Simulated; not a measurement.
## 1T-VClI bilayer (AB) in a perpendicular field

Wanted: the out-of-plane response of the 1T-VClI bilayer (AB). A positive field points along +c.

Calculated with an electronic-structure code; plane-wave DFT, PBE+U-D3(BJ), built-in PAW.

## Step 1: The starting structure

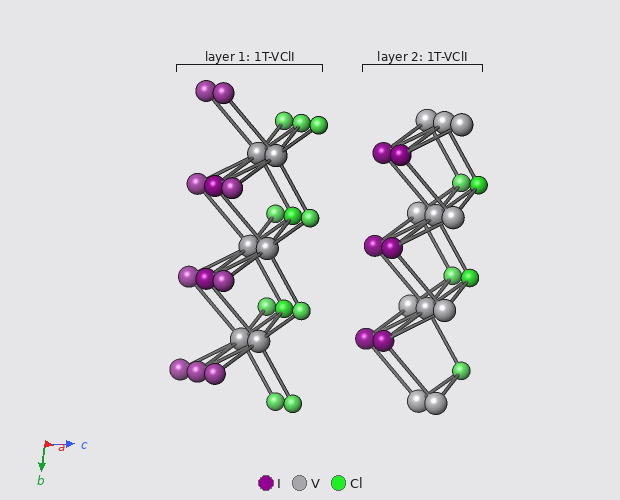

The starting structure, seen from the side, with the c axis across the page (iodine purple, vanadium grey, chlorine green). 1×2×1 cells are drawn. Some periodic images of atoms are drawn too.

The cell holds 6 atoms: 2 I, 2 V and 2 Cl. Cell: a = 3.783 Å, b = 3.783 Å, c = 49.611 Å, α = 90.0°, β = 90.0°, γ = 120.0°. Regions: layer 1: 1T-VClI, 3 atoms (1 I, 1 V and 1 Cl); layer 2: 1T-VClI, 3 atoms (1 I, 1 V and 1 Cl). Vacuum lies along c.

## Step 2: Relaxing the slab

The starting cell is a guess, so the in-plane lattice and the atoms are relaxed first, with the slab cut off from its images along the normal.

input.yaml

```yaml
crystal:
  lattice:
    - [3.7825655, 0.0, 0.0]
    - [-1.89128275, 3.2757978145, 0.0]
    - [0.0, 0.0, 49.6111348629]
  atoms:
    - { symbol: I, position: [0.6666666667, 0.3333333333, 0.4061588201] }
    - { symbol: V, position: [0.0, 0.0, 0.443491658], spin: 1.0 }
    - { symbol: Cl, position: [0.3333333333, 0.6666666667, 0.4677491756] }
    - { symbol: I, position: [0.0, 0.0, 0.5322508244] }
    - { symbol: V, position: [0.3333333333, 0.6666666667, 0.5695836623], spin: -1.0 }
    - { symbol: Cl, position: [0.6666666667, 0.3333333333, 0.5938411799] }
  periodic: [true, true, false]
magnetization:
  spin_polarized: true
kpoints:
  mp_grid: { grid: [12, 12, 1] }
hamiltonian:
  xc: pbe
  dispersion: d3bj
  hubbard: { sites: [{ species: V, l: d, u_eff: 3.0 }] }
scf:
  occupations: { method: fermi_dirac, width: 0.05 }
  convergence: { dr2_threshold: 1.0e-09 }
relax:
  f_tol: 0.004
  max_steps: 90
  cell: {}
output:
  write_potential: true
  write_density: true
  volumetric_format: npy
```

Launch:

```bash
dft run input.yaml --threads 4 --pin off --max-ram 6144MiB --backend cpu --events-out ev --progress --plain --runs-dir out
```

Numbers of over 12 decimals in the logs are rounded to 6 here.

The log of the run:

```text
Warning: relax.cell: scf.convergence.dr2_threshold = 1e-9 eV is looser than the 1.60892446929e-10 eV advised for a relaxation that steers and ends on the stress (1e-10 eV for each atom of the cell: 6, times the square of relax.cell.stress_2d_tol = 0.05 N/m over 19.3 Å (the atoms' height at the walk's start and 5 Å past either face), 2.589e-2 GPa, over a crystal's default 0.05). What an SCF threshold leaves in a stress goes as its square root, and in the free energy as the threshold itself, and one threshold admits the most on a small cell: [figures from the program's tests cut] Set scf.convergence.dr2_threshold to 1.60892446929e-10 eV or tighter. [rest of the remark cut]
I: projections on atomic orbitals take those of the free atom [Kr] 4d10 5s2 5p5, of charge +0.00 (hamiltonian.pseudopotentials.projection_atoms); the dataset's partial waves leave at most 9.4e-6 of an orbital's norm unspanned inside its sphere
V: projections on atomic orbitals take those of the free atom [Ne] 3s2 3p6 3d3 4s2, of charge +0.00 (hamiltonian.pseudopotentials.projection_atoms); the dataset's partial waves leave at most 5.8e-7 of an orbital's norm unspanned inside its sphere
Cl: projections on atomic orbitals take those of the free atom [Ne] 3s2 3p5, of charge +0.00 (hamiltonian.pseudopotentials.projection_atoms); the dataset's partial waves leave at most 2.1e-7 of an orbital's norm unspanned inside its sphere
Engine: dft, aarch64-unknown-linux-gnu
Pseudopotentials: kind: paw
Pseudopotential: I, paw, valence charge 17, recommended cutoff 420 eV (normal), I.paw
Pseudopotential: V, paw, valence charge 13, recommended cutoff 420 eV (normal), V.paw
Pseudopotential: Cl, paw, valence charge 7, recommended cutoff 420 eV (normal), Cl.paw
Functional definition: PBE
  parameter kappa = 0.804
  parameter beta = 0.066725
  exchange = pbe_x(kappa = kappa, mu = beta*pi^2/3)
  correlation = pbe_c(beta = beta)
Crystal: 6 atoms, lattice volume = 614.728 Å³
Basis set: ecut = 420 eV, 12081 PW (Γ), exchange–correlation on 54×54×720 points (8 copies of the dense FFT grid, shifted against one another)
Bands: 46, of which v1, the nominal top of the filled ones, is band 37 counted from 1 (36 counted from 0)
Symmetry: 6 space group operations
Space group: P3m1 (ITA 156), of the structure as read, at distance tolerance 8.5e-5 Å
Magnetic group: BNS 156.49 (UNI 1279), of the structure as read, at distance tolerance 8.5e-5 Å
k-points: 19 of 144 (time reversal used)
Non-local potential: I, projectors of the file, l = 0: 2, l = 1: 2, l = 2: 2, l = 3: 2
Non-local potential: V, projectors of the file, l = 0: 3, l = 1: 2, l = 2: 3, l = 3: 1
Non-local potential: Cl, projectors of the file, l = 0: 2, l = 1: 2, l = 2: 2
PAW form: soft (Blöchl's): semilocal exchange-correlation on the pseudo side does not see the compensation charge
PAW one-centre angular grid: I, 590 points (default); XC on 64 Gauss nodes
PAW one-centre angular grid: V, 590 points (default); XC on 64 Gauss nodes
PAW one-centre angular grid: Cl, 110 points (default); XC on 64 Gauss nodes
Initial density: superposition of atomic densities (neutral atoms: chi_scale 0, normalization atom)
Starting moments: Σ|m| = 2 μB on 2 of 6 sites
Starting magnetic order: compensated ferrimagnet; no operation exchanges its spin sublattices
Initial wavefunctions: pseudopotential atomic-orbital guess
Functional: x = pbe(κ = 0.804, μ = 0.219515), c = pbe(β = 0.066725)
SCF iter   1: F=—  HF=-23008.208550 eV  |F-HF|=—  |Δ(HF+E_count)|=         —  Δρ=3.28e-2 (↑3.28e-2 ↓3.28e-2)  dr2=3.77e0  dr2_m=5.54e0  M=-0.000 μB ∫|m|=6.101 μB  β_m=1.00  ethr=3.10e-3  ⟨swp⟩=20.3  Hψ=11447  notcnv=0
preconditioner: auto → Resta (q_TF=auto, 1.917 Å⁻¹)  ε∞=2.4  [insulator: Δε(μ)=0.313 eV  Ē_g=7.901 eV  σ=0.050 eV  W_gap=0.89  n_scr=30 (ndim 8)  ℏωp=9.2 eV  f_vac=0.736  D(μ)=0.54/eV (n_scr^D=6)  ε∞_Penn≈2.4  vacuum switching on, ρ_ref=4.5e-3 e/Å³]
spin=Collinear: Resta preconditioning applied to the charge; magnetization (m = ρ↑ − ρ↓) channel mixes plain (no charge-response kernel on spin).
SCF iter   2: F=—  HF=-23010.575709 eV  |F-HF|=—  |Δ(HF+E_count)|=    2.37e0  Δρ=6.64e-3 (↑6.64e-3 ↓6.63e-3)  dr2=5.38e-1  dr2_m=3.10e-2  M=0.003 μB ∫|m|=6.280 μB  β_m=1.00  ethr=3.10e-3  ⟨swp⟩=4.9  Hψ=4418  notcnv=0
SCF iter   3: F=—  HF=-23012.038897 eV  |F-HF|=—  |Δ(HF+E_count)|=    1.46e0  Δρ=4.82e-3 (↑4.81e-3 ↓4.82e-3)  dr2=2.28e-1  dr2_m=1.20e-2  M=0.000 μB ∫|m|=6.378 μB  β_m=1.00  ethr=7.27e-4  ⟨swp⟩=3.5  Hψ=3283  notcnv=0  defer=54
SCF iter   4: F=—  HF=-23012.776663 eV  |F-HF|=—  |Δ(HF+E_count)|=   7.38e-1  Δρ=7.64e-4 (↑7.54e-4 ↓7.64e-4)  dr2=1.93e-2  dr2_m=2.35e-4  M=-0.000 μB ∫|m|=6.398 μB  β_m=1.00  ethr=3.08e-4  ⟨swp⟩=4.8  Hψ=3562  notcnv=0  defer=54
SCF iter   5: F=—  HF=-23013.175922 eV  |F-HF|=—  |Δ(HF+E_count)|=   3.99e-1  Δρ=7.51e-4 (↑7.46e-4 ↓7.51e-4)  dr2=6.17e-3  dr2_m=4.48e-4  M=0.000 μB ∫|m|=6.390 μB  β_m=1.00  ethr=2.61e-5  ⟨swp⟩=3.0  Hψ=4140  notcnv=0  defer=61
SCF iter   6: F=—  HF=-23013.378544 eV  |F-HF|=—  |Δ(HF+E_count)|=   2.03e-1  Δρ=2.50e-4 (↑2.43e-4 ↓2.50e-4)  dr2=1.41e-3  dr2_m=8.70e-5  M=0.000 μB ∫|m|=6.383 μB  β_m=1.00  ethr=8.34e-6  ⟨swp⟩=2.8  Hψ=3676  notcnv=0  defer=65
SCF iter   7: F=—  HF=-23013.482900 eV  |F-HF|=—  |Δ(HF+E_count)|=   1.04e-1  Δρ=1.24e-4 (↑1.24e-4 ↓1.18e-4)  dr2=2.06e-4  dr2_m=3.73e-5  M=0.000 μB ∫|m|=6.379 μB  β_m=0.30  ethr=1.91e-6  ⟨swp⟩=3.0  Hψ=3861  notcnv=0  defer=65
Mixer restart at iter 7: flushing history
spin-set hold released at iteration 7 (site moments contracting): the magnetisation degrees of freedom join the quasi-Newton model from the next iteration; the mixer history was flushed
SCF iter   8: F=—  HF=-23013.536508 eV  |F-HF|=—  |Δ(HF+E_count)|=   5.36e-2  Δρ=1.47e-4 (↑1.47e-4 ↓1.46e-4)  dr2=2.64e-4  dr2_m=7.54e-5  M=0.000 μB ∫|m|=6.375 μB  β_m=0.65  ethr=2.79e-7  ⟨swp⟩=3.8  Hψ=3953  notcnv=0  defer=63
SCF iter   9: F=—  HF=-23013.591383 eV  |F-HF|=—  |Δ(HF+E_count)|=   5.49e-2  Δρ=1.20e-4 (↑1.20e-4 ↓1.11e-4)  dr2=7.34e-4  dr2_m=3.72e-5  M=0.000 μB ∫|m|=6.362 μB  β_m=0.62  ethr=2.79e-7  ⟨swp⟩=4.1  Hψ=4495  notcnv=0  defer=65
Mixer restart at iter 9: flushing history
SCF iter  10: F=—  HF=-23011.261914 eV  |F-HF|=—  |Δ(HF+E_count)|=         —  Δρ=2.70e-4 (↑2.62e-4 ↓2.70e-4)  dr2=9.58e-4  dr2_m=1.75e-4  M=0.000 μB ∫|m|=6.386 μB  β_m=1.00  ethr=2.79e-7  ⟨swp⟩=5.7  Hψ=5333  notcnv=0  defer=63
Mixer restart at iter 10: flushing history
[...]
Mixer restart at iter 5: flushing history
spin-set hold released at iteration 5 (site moments contracting): the magnetisation degrees of freedom join the quasi-Newton model from the next iteration; the mixer history was flushed
SCF iter   6: F=—  HF=-23013.523775 eV  |F-HF|=—  |Δ(HF+E_count)|=   2.16e-1  Δρ=5.04e-4 (↑5.03e-4 ↓5.04e-4)  dr2=3.01e-3  dr2_m=3.24e-4  M=0.000 μB ∫|m|=6.431 μB  β_m=0.65  ethr=6.04e-6  ⟨swp⟩=2.8  Hψ=3625  notcnv=0  defer=62
SCF iter   7: F=—  HF=-23013.742836 eV  |F-HF|=—  |Δ(HF+E_count)|=   2.19e-1  Δρ=1.96e-4 (↑1.96e-4 ↓1.64e-4)  dr2=6.89e-4  dr2_m=6.54e-5  M=0.000 μB ∫|m|=6.400 μB  β_m=0.70  ethr=4.07e-6  ⟨swp⟩=3.8  Hψ=4441  notcnv=0  defer=63
SCF iter   8: F=—  HF=-23013.743085 eV  |F-HF|=—  |Δ(HF+E_count)|=   2.49e-4  Δρ=1.86e-4 (↑1.86e-4 ↓1.07e-4)  dr2=6.15e-4  dr2_m=4.79e-5  M=0.000 μB ∫|m|=6.398 μB  β_m=0.61  ethr=9.31e-7  ⟨swp⟩=3.1  Hψ=3854  notcnv=0  defer=61
SCF iter   9: F=—  HF=-23013.743017 eV  |F-HF|=—  |Δ(HF+E_count)|=   6.87e-5  Δρ=5.53e-5 (↑5.53e-5 ↓5.05e-5)  dr2=3.28e-5  dr2_m=9.94e-6  M=0.000 μB ∫|m|=6.393 μB  β_m=0.80  ethr=8.31e-7  ⟨swp⟩=2.7  Hψ=2991  notcnv=0  defer=61
SCF iter  10: F=—  HF=-23013.743066 eV  |F-HF|=—  |Δ(HF+E_count)|=   4.91e-5  Δρ=2.52e-5 (↑2.22e-5 ↓2.52e-5)  dr2=1.53e-5  dr2_m=1.75e-6  M=0.000 μB ∫|m|=6.390 μB  β_m=0.86  ethr=4.44e-8  ⟨swp⟩=3.2  Hψ=3651  notcnv=0  defer=61
SCF iter  11: F=—  HF=-23013.743072 eV  |F-HF|=—  |Δ(HF+E_count)|=   6.34e-6  Δρ=1.27e-5 (↑1.24e-5 ↓1.27e-5)  dr2=5.99e-6  dr2_m=3.77e-7  M=0.000 μB ∫|m|=6.388 μB  β_m=0.89  ethr=2.07e-8  ⟨swp⟩=3.0  Hψ=3498  notcnv=0  defer=61
SCF iter  12: F=—  HF=-23013.743073 eV  |F-HF|=—  |Δ(HF+E_count)|=   1.36e-6  Δρ=7.30e-6 (↑5.19e-6 ↓7.30e-6)  dr2=7.41e-7  dr2_m=7.01e-8  M=0.000 μB ∫|m|=6.388 μB  β_m=0.83  ethr=8.10e-9  ⟨swp⟩=2.9  Hψ=3551  notcnv=0  defer=61
SCF iter  13: F=—  HF=-23013.743074 eV  |F-HF|=—  |Δ(HF+E_count)|=   1.60e-7  Δρ=3.19e-6 (↑2.22e-6 ↓3.19e-6)  dr2=2.41e-7  dr2_m=1.51e-8  M=0.000 μB ∫|m|=6.388 μB  β_m=0.77  ethr=1.00e-9  ⟨swp⟩=3.0  Hψ=3679  notcnv=0  defer=61
SCF iter  14: F=—  HF=-23013.743074 eV  |F-HF|=—  |Δ(HF+E_count)|=   1.73e-8  Δρ=1.48e-6 (↑9.63e-7 ↓1.48e-6)  dr2=5.09e-8  dr2_m=3.57e-9  M=0.000 μB ∫|m|=6.388 μB  β_m=0.68  ethr=3.26e-10  ⟨swp⟩=3.0  Hψ=3258  notcnv=0  defer=61
SCF iter  15: F=—  HF=-23013.743074 eV  |F-HF|=—  |Δ(HF+E_count)|=   1.26e-9  Δρ=5.67e-7 (↑4.66e-7 ↓5.67e-7)  dr2=4.51e-9  dr2_m=8.01e-10  M=0.000 μB ∫|m|=6.388 μB  β_m=0.74  ethr=6.88e-11  ⟨swp⟩=2.8  Hψ=2853  notcnv=0  defer=61
iter 16 met the thresholds in force, and the SCF goes on: an eigenvalue changes by 0.10 meV, over its tolerance of 0.05 meV (output.eigenvalues, Limitations)
SCF iter  16: F=-23013.743074 eV  HF=-23013.743074 eV  |F-HF|=2.91e-11  |Δ(HF+E_count)|=  8.84e-10  Δρ=1.74e-7 (↑1.57e-7 ↓1.74e-7)  dr2=4.57e-10  dr2_m=9.35e-11  M=0.000 μB ∫|m|=6.388 μB  β_m=0.79  ethr=1.35e-12  ⟨swp⟩=1.9  Hψ=6123  notcnv=0
iter 17 met the thresholds in force, and the SCF goes on: an eigenvalue changes by 0.07 meV, over its tolerance of 0.05 meV (output.eigenvalues, Limitations)
SCF iter  17: F=-23013.743074 eV  HF=-23013.743074 eV  |F-HF|=3.13e-10  |Δ(HF+E_count)|=  2.66e-10  Δρ=7.07e-8 (↑7.07e-8 ↓4.80e-8)  dr2=1.31e-10  dr2_m=3.23e-12  M=0.000 μB ∫|m|=6.388 μB  β_m=1.00  ethr=1.00e-12  ⟨swp⟩=1.8  Hψ=4889  notcnv=0
Mixer restart at iter 17: flushing history
SCF iter  18: F=-23013.743074 eV  HF=-23013.743074 eV  |F-HF|=1.46e-9  |Δ(HF+E_count)|=  3.97e-10  Δρ=2.31e-7 (↑2.31e-7 ↓1.01e-7)  dr2=1.79e-9  dr2_m=3.24e-11  M=0.000 μB ∫|m|=6.388 μB  β_m=1.00  ethr=1.00e-12  ⟨swp⟩=2.9  Hψ=3332  notcnv=0  defer=61  κ⁻¹=1.0e0(r=1)
SCF iter  19: F=-23013.743074 eV  HF=-23013.743074 eV  |F-HF|=1.20e-10  |Δ(HF+E_count)|=  3.67e-10  Δρ=2.21e-8 (↑2.21e-8 ↓1.80e-8)  dr2=6.72e-11  dr2_m=2.60e-13  M=0.000 μB ∫|m|=6.388 μB  ethr=1.00e-12  ⟨swp⟩=2.0  Hψ=5156  notcnv=0
SCF 1 converged in 19 iterations: F = -23013.743074 eV  dr2 = 6.72e-11
a single-point calculation of the run's input, under the relaxation's own `scf.mixing.negative_modes` where the relaxation goes by `scf.lower_state_search: light` itself or types `scf.max_iter`, was made at the relaxed geometry, from the atoms, in 19 SCF iterations in all. It converged -0.0 meV from the relaxation's final energy, with moments (-0.04, 2.57, -0.01, 0.04, -2.57, 0.01 Bohr magnetons, atom by atom), which does not count as lower, and the relaxation's result stands. No further magnetic order was relaxed to its end, and one can end lower (see `relax.adjacent_minimum`).
SCF converged after 8 iterations
Magnetization: 0.0000 μB (37.0000 up, 37.0000 down)
Absolute magnetization: 6.3886 μB (∫|ρ↑−ρ↓|, with the PAW one-centre terms)
Spin contamination: 3.0401 ħ² per cell (⟨S²⟩ above its minimum at these occupations)
Per-site moments (μB) at R_I (Å): [(-0.042825, 1.170660), (2.568431, 1.062926), (-0.011577, 1.062926), (0.042695, 1.169464), (-2.572608, 1.065571), (0.012104, 1.065571)]
Free energy (F): -23013.743074 eV
Harris-Foulkes:  -23013.743074 eV  (|F-HF|=1.25e-8)
Internal energy: -23013.743074 eV  (E = F + TS)
E sigma→0 (E₀):  -23013.743074 eV
Fermi energy:    -4.626419 eV
--- Per-component energies (eV) ---
  E_band       = -2189.749731
  E_kinetic    = 1366.402823
  E_local      = -329075.874976  (includes V_loc(G=0)·N_el)
  E_nonlocal   = -200.676756
  E_hartree    = 163894.658742
  E_xc         = -726.633616
  E_vxc        = -825.577115  (∫ρ·V_xc dr)
  E_hubbard    = 1.813644  (on-site DFT+U / exact-exchange correction)
  E_vhub       = -7.316804  (the Hubbard potential's part of the band-sum identity)
  E_paw        = -13186.316695  (= ΣΔE_a)
  E_vpaw       = -1236.025610  (= ΣTr[D̂ρ^β])
  E_aug_tail   = 0.000718  (compensation charges beyond the density's cutoff)
  E_ewald      = 154914.482051
  E_disp       = -1.599010  (pairwise vdW)
  E_smearing   = -0.000000  (= −TS)
  E_closure    = 0.000000  (closes the sum)
  Σ components = -23013.743074   (vs F -23013.743074, Δ=0.00e0)
--- Forces (eV/Å), atoms counted from 1 ---
  atom   1  I      0.00000000    -0.00000000     0.00065392
  atom   2  V      0.00000000    -0.00000000    -0.00010888
  atom   3  Cl     0.00000000     0.00000000    -0.00024381
  atom   4  I      0.00000000     0.00000000     0.00082945
  atom   5  V     -0.00000000    -0.00000000    -0.00108023
  atom   6  Cl     0.00000000     0.00000000    -0.00005269
  max |Σ_I F_I| component: 2.24e-6 eV/Å
--- 2D stress c σ (N/m, compression-positive) ---
        0.006068      -0.000000      -0.000000
       -0.000000       0.006068      -0.000000
       -0.000000      -0.000000       0.000000
  P = ½ c Tr σ = 0.0061 N/m
--- Band table (eV; the first three rows and the last of 38) ---
  k-point 0 ↑: bands = [... 33 lower, -6.5259, -6.5259, -6.1232, -6.1232, -2.9009, -2.9009, -2.1983, -1.5640, ... 5 higher]
  k-point 1 ↑: bands = [... 33 lower, -6.5122, -6.4453, -6.4057, -6.1958, -3.0512, -2.9165, -1.9815, -1.6384, ... 5 higher]
  k-point 2 ↑: bands = [... 33 lower, -7.0057, -6.5093, -6.4082, -6.3787, -3.2265, -2.9416, -1.7294, -1.5155, ... 5 higher]
  k-point 18 ↓: bands = [... 33 lower, -7.6680, -6.6192, -6.4168, -6.1107, -2.8379, -2.3343, -1.8907, -1.6552, ... 5 higher]
  the weakly bound empty levels are not read free of the cell's end (hubbard_term)
--- Relaxed structure (7 steps of the walk, 7 accepted, 1 SCFs on fresh bases) ---
  F+E_penalty+E_count = -23013.74307356 eV   max|allowed force component| = 1.080e-3 eV/Å   (the final SCF, on the basis selected at the relaxed cell)
  cell:  # Å, volume = 652.9826 Å³
    - [3.898485, 0, 0]
    - [-1.949243, 3.376187, 0]
    - [0, 0, 49.6111348629]
  atoms:
    - { symbol: I, position: [0.666667, 0.333333, 0.407790] }
    - { symbol: V, position: [-4.1692292699959016e-19, 0, 0.442633] }
    - { symbol: Cl, position: [0.333333, 0.666667, 0.467919] }
    - { symbol: I, position: [4.750743962913717e-19, 0, 0.533230] }
    - { symbol: V, position: [0.333333, 0.666667, 0.567976] }
    - { symbol: Cl, position: [0.666667, 0.333333, 0.593527] }
```

It took 5.9 min on 4 threads of Arm Neoverse V2, shared host; peak memory 2 GiB; 23 min of CPU time.

The steps of the relaxation:

```tsv
step	energy less that of the first step (eV)	largest force component (eV/Å)	volume (Å³)
1	0.0000	0.8663	614.73
2	-0.1202	0.2908	640.37
3	-0.1420	0.1850	646.59
4	-0.1487	0.0624	648.70
5	-0.1498	0.0301	650.32
6	-0.1501	0.0021	652.73
7	-0.1502	0.0010	652.98
8*	-0.1517	0.0011	652.98
8*	-0.1517	0.0011	652.98
```

Relaxation steps marked * repeat the geometry before them on a plane-wave basis chosen anew for their cell, so energy and pressure can jump there.

The run keeps the 6 symmetry operations that it works with, so distortions that break them were not tested.

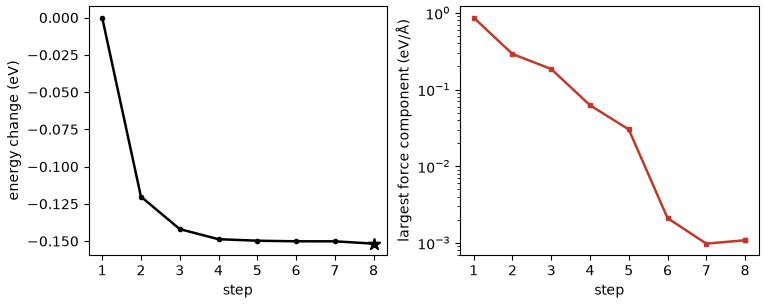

Energy and largest force along the relaxation. Stars mark steps on a basis chosen anew.

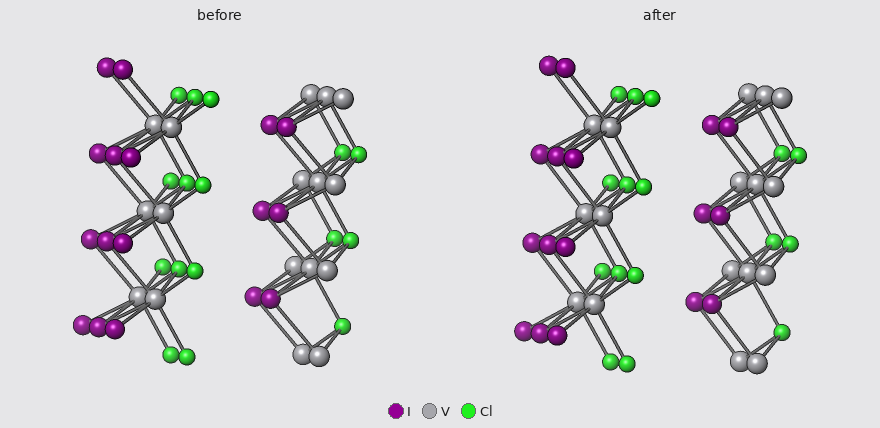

The structure before and after the relaxation, drawn at the same scale.

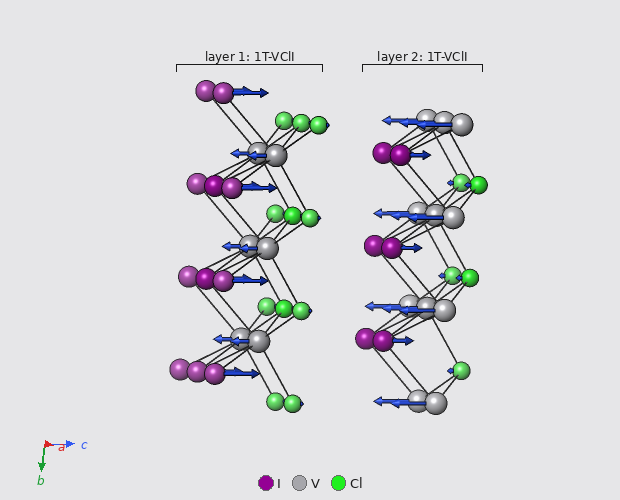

Displacements in the relaxation, exaggerated, measured against the changing cell; the longest in the cell stands for 0.08 Å. 1×2×1 cells are drawn. Some periodic images of atoms are drawn too.

```tsv
cell as run	before	after	change
a (Å)	3.783	3.898	+3.1 %
b (Å)	3.783	3.898	+3.1 %
```

The atoms that moved most (Å, along periodic axes as changes of fractional coordinates times the final cell, across vacuum about the mean position):

```tsv
atom	dx	dy	dz	length
I1	0.000	0.000	0.081	0.081
V5	0.000	0.000	-0.080	0.080
I4	0.000	0.000	0.049	0.049
V2	0.000	0.000	-0.043	0.043
Cl6	0.000	0.000	-0.016	0.016
Cl3	0.000	0.000	0.008	0.008
```

The relaxed structure:

```xyz
6
Lattice="3.8985 0.0000 0.0000 -1.9492 3.3762 0.0000 0.0000 0.0000 49.6111" Properties=species:S:1:pos:R:3
I     1.9492    1.1254   20.2309
V     0.0000    0.0000   21.9595
Cl    0.0000    2.2508   23.2140
I     0.0000    0.0000   26.4541
V     0.0000    2.2508   28.1779
Cl    1.9492    1.1254   29.4456
```

This step gave:

```
site moments      : -0.04283, 2.568, -0.01158, 0.04269, -2.573, 0.01210 μB
gap on the k-mesh : 2.721 eV
```

Site moment by atom:

```tsv
atom	site moment (μB)
I1	-0.04
V2	2.57
Cl3	-0.01
I4	0.04
V5	-2.57
Cl6	0.01
```

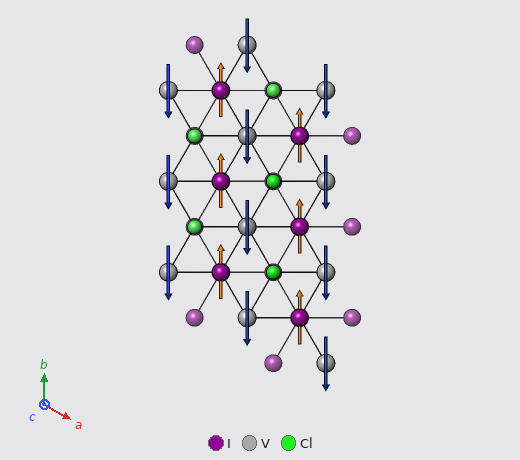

Site moment as arrows, the longest 2.57 μB. Up and down stand for the sign. Arrows give size and sign along the axis of quantisation, drawn up and down the page. The two directions have two colours. 1×2×1 cells are drawn. Some periodic images of atoms are drawn too.

The lattice constant a goes from 3.783 to 3.898 Å.

(Part 1 of 4 ends here.)

[Logs are printed without paths, hosts, clocks, repeated set-up lines and the standing remarks that a program may print on its own settings, such as how far it seeks lower states.]

[Hosts, paths, dates, database ids (printed as entryN), source tags and the programs' standing remarks are cut or masked in the printed files.]

[Maps of the electrostatic potential energy from the program leave out the sawtooth potential of an applied field or a dipole correction, so their vacuum need not be flat; planar profiles and work functions include it.]
